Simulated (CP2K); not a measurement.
# A workflow on CH4SSeSi (SMILES [SeH][SiH]1CS1)

We compute a structure relaxation (GFN2-xTB), then molecular dynamics (GFN2-xTB) of CH4SSeSi. 

The calculation is run with CP2K 2026.2.

3 further runs of the same task are left out: 2 that didn't finish, 1 set aside as unsound or not needed.

## 1. Starting point

The species is CH4SSeSi (8 atoms), meant as a singlet with charge 0. As SMILES, `[SeH][SiH]1CS1`. Geometry: a GFN2-xTB relaxation, a rough one for these elements and not checked as a minimum. This is one conformer, not always the lowest. The run starts from this shape.

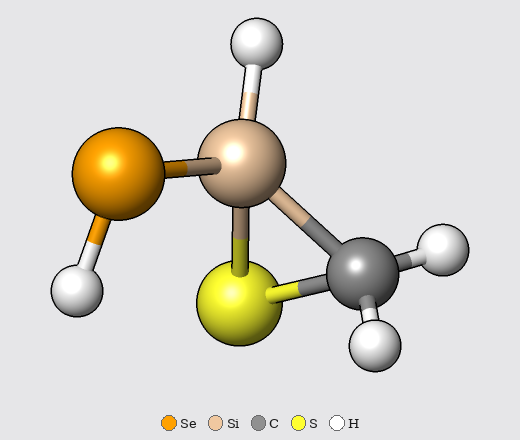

Viewed from a chosen angle; selenium orange, silicon light orange, carbon grey, sulfur yellow, hydrogen white.

## 2. A geometry optimisation at GFN2-xTB (run 1)

File gas.inp:

```
&GLOBAL
  PROJECT gas
  RUN_TYPE GEO_OPT
  PRINT_LEVEL LOW
&END
&FORCE_EVAL
  METHOD Quickstep
  &DFT
    CHARGE 0
    MULTIPLICITY 1
    &QS
      METHOD XTB
      EPS_DEFAULT 1.0E-10
      &XTB
        GFN_TYPE TBLITE
        &TBLITE
          METHOD GFN2
        &END
        CHECK_ATOMIC_CHARGES F
      &END
    &END
    &POISSON
      PERIODIC NONE
      POISSON_SOLVER ANALYTIC
    &END
    &SCF
      SCF_GUESS ATOMIC
      EPS_SCF 1.0E-06
      MAX_SCF 150
      ADDED_MOS 2
      &DIAGONALIZATION
        ALGORITHM STANDARD
      &END
      &MIXING
        METHOD DIRECT_P_MIXING
        ALPHA 0.4
      &END
      &SMEAR ON
        METHOD FERMI_DIRAC
        ELECTRONIC_TEMPERATURE [K] 300
      &END
    &END
    &PRINT
      &MOMENTS
        PERIODIC F
        REFERENCE COM
        MAX_MOMENT 1
      &END
      &MULLIKEN OFF
      &END
      &HIRSHFELD OFF
      &END
    &END
  &END
  &SUBSYS
    &CELL
      ABC [angstrom] 19.3 19.4 19.1
      PERIODIC NONE
    &END
    &COORD
      Se    -1.445240     1.855500    -0.662010
      Si     0.395280     0.709060     0.016410
      C      0.251460    -1.035160     0.684570
      S      0.949490    -1.054700    -1.042370
      H     -1.854300     0.892220    -1.643480
      H      1.446810     1.578350     0.497660
      H     -0.704280    -1.536940     0.740310
      H      0.960780    -1.408330     1.408920
    &END
    &TOPOLOGY
      &CENTER_COORDINATES
      &END
    &END
  &END
&END
&MOTION
  &GEO_OPT
    OPTIMIZER BFGS
    MAX_ITER 100
    MAX_FORCE 4.5E-04
    RMS_FORCE 3.0E-04
  &END
  &PRINT
    &TRAJECTORY
      &EACH
        GEO_OPT 1
      &END
    &END
    &FORCES ON
      &EACH
        GEO_OPT 1
      &END
    &END
    &RESTART OFF
    &END
    &RESTART_HISTORY OFF
    &END
  &END
&END
```

Started as:

```
OMP_NUM_THREADS=1 cp2k.psmp gas.inp > gas.out
```

Standard output:

```text
CP2K| version string:                                       CP2K version 2026.2
[...]
 GLOBAL| Method name                                                        CP2K
[...]
 GLOBAL| Run type                                                        GEO_OPT
[...]
                             - Atoms:                                          8
[...]
                             - Spherical basis functions:                     35
[...]
 Number of electrons:                                                         24
[...]
  *** SCF run converged in    23 steps ***
[...]
 ENERGY| Total FORCE_EVAL ( QS ) energy [hartree]            -12.329719210378531
[...]
 OPT| Step number                                                              0
[...]
 OPT| Total energy [hartree]                                      -12.3297192104
[...]
 OPT| Step number                                                              1
[...]
 OPT| Total energy [hartree]                                      -12.3297200870
[...]
 ***                    GEOMETRY OPTIMIZATION COMPLETED                      ***
[...]
  *** SCF run converged in     3 steps ***
[...]
  Fermi energy:                                                -0.28800741324053
[...]
 TB_DIPOLE| Moment [Debye]          0.10237616       0.64647648       1.41140250
 TB_DIPOLE| Derivative [a.u.]       0.00000000       0.00000000       0.00000000
 ENERGY| Total FORCE_EVAL ( QS ) energy [hartree]            -12.329720087020545
[...]
```

Run time: 0.57 s. Hardware: 1 thread of Arm Neoverse N1, shared host; peak memory 0.14 GiB.

## 3. Molecular dynamics at GFN2-xTB (NVT dynamics, thermostat NOSE) (run 2)

File qs.inp:

```
&GLOBAL
  PROJECT_NAME qs
  RUN_TYPE MD
  PRINT_LEVEL LOW
  SEED 2470
&END GLOBAL

&FORCE_EVAL
  METHOD Quickstep
  &DFT
    &QS
      METHOD XTB
      EPS_DEFAULT 1.0E-10
      &XTB
        GFN_TYPE TBLITE
        &TBLITE
          METHOD GFN2
        &END TBLITE
        CHECK_ATOMIC_CHARGES F
      &END XTB
    &END QS
    &POISSON
      PERIODIC NONE
      POISSON_SOLVER ANALYTIC
    &END POISSON
    ! self-consistent field
    &SCF
      SCF_GUESS ATOMIC
      EPS_SCF 1.0E-06
      MAX_SCF 150
      ADDED_MOS 2
      &DIAGONALIZATION
        ALGORITHM STANDARD
      &END DIAGONALIZATION
      &MIXING
        METHOD DIRECT_P_MIXING
        ALPHA 0.4
      &END MIXING
      &SMEAR ON
        METHOD FERMI_DIRAC
        ELECTRONIC_TEMPERATURE [K] 300
      &END SMEAR
    &END SCF
    &PRINT
      &MOMENTS
        PERIODIC F
        REFERENCE COM
        MAX_MOMENT 1
      &END MOMENTS
      &MULLIKEN OFF
      &END MULLIKEN
      &HIRSHFELD OFF
      &END HIRSHFELD
    &END PRINT
  &END DFT
  ! atoms, cell and kinds
  &SUBSYS
    &CELL
      ABC 19.3 19.4 19.1
      PERIODIC NONE
    &END CELL
    &COORD
      Se     8.408273    11.396485     9.005566
      Si    10.249270    10.249379     9.683719
      C     10.105665     8.505008    10.351811
      S     10.803070     8.486283     8.624715
      H      7.999562    10.432792     8.023542
      H     11.300370    11.119006    10.164810
      H      9.149223     8.004225    10.407456
      H     10.814528     8.132583    11.076632
    &END COORD
    &TOPOLOGY
      &CENTER_COORDINATES
      &END CENTER_COORDINATES
    &END TOPOLOGY
  &END SUBSYS
&END FORCE_EVAL

&MOTION
  &MD
    ENSEMBLE NVT
    STEPS 30
    TIMESTEP 0.25
    TEMPERATURE 800
    &THERMOSTAT
      TYPE NOSE
      REGION GLOBAL
      &NOSE
        LENGTH 3
        TIMECON [fs] 50
      &END NOSE
    &END THERMOSTAT
  &END MD
  &PRINT
    &TRAJECTORY
      &EACH
        MD 1
      &END EACH
    &END TRAJECTORY
    &FORCES ON
      &EACH
        MD 1
      &END EACH
    &END FORCES
    &RESTART OFF
    &END RESTART
    &RESTART_HISTORY OFF
    &END RESTART_HISTORY
  &END PRINT
&END MOTION
```

Started as:

```
OMP_NUM_THREADS=1 cp2k.psmp -i qs.inp > qs.out 2>&1
```

Standard output:

```text
CP2K| version string:                                       CP2K version 2026.2
[...]
 GLOBAL| Method name                                                        CP2K
[...]
 GLOBAL| Run type                                                             MD
[...]
                             - Atoms:                                          8
[...]
                             - Spherical basis functions:                     35
[...]
 Number of electrons:                                                         24
[...]
  *** SCF run converged in    23 steps ***
[...]
 ENERGY| Total FORCE_EVAL ( QS ) energy [hartree]            -12.329720086891504
[...]
 MD| Step number                                                               1
[...]
  *** SCF run converged in    10 steps ***
[...]
  Fermi energy:                                                -0.28880995283008
[...]
 TB_DIPOLE| Moment [Debye]         -0.17658487       0.62628874       1.21235497
 TB_DIPOLE| Derivative [a.u.]      -0.00025723      -0.00025800      -0.00004913
 ENERGY| Total FORCE_EVAL ( QS ) energy [hartree]            -12.320546046208301
[...]
 MD| Temperature [K]                             524.168695           667.133686
[...]
```

It took 2 s on 1 thread of Arm Neoverse N1, shared host; peak memory 0.14 GiB.

Step by step:

```tsv
step	potential energy change (eV)	largest force (eV/Å)	temperature (K)
0	0.0000	0.0084	800
2	0.0053	0.3506	797
4	0.0198	0.6802	781
6	0.0404	0.9480	758
8	0.0632	1.1210	732
10	0.0844	1.1790	708
12	0.1018	1.1226	689
14	0.1155	0.9774	674
16	0.1270	0.7958	662
18	0.1387	1.0219	650
20	0.1524	1.3466	635
22	0.1693	1.6459	616
24	0.1890	1.8940	594
26	0.2101	2.0759	570
28	0.2310	2.1838	546
30	0.2496	2.2148	524
```

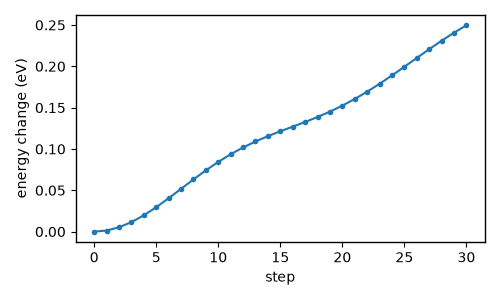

Energy along the run.

## 4. Outcome

```
                                                  quantity         value
                  run 1, GFN2-xTB: total energy at the end  -12.32972 Eh
run 1, GFN2-xTB: dipole moment (from atomic charges alone)        1.56 D
       run 2, GFN2-xTB: potential energy of the last frame  -12.32055 Eh
```

**Reading.** The dipole (run 1, GFN2-xTB) comes from point charges on the atoms alone, without atomic dipoles, so it is partial. The optimisation (run 1, GFN2-xTB) took 1 steps and changed the energy by -0.000 eV. The run spans only 8 fs, so it is not equilibrated: the temperature averages 604 K over its second half, against 800 K at the start.
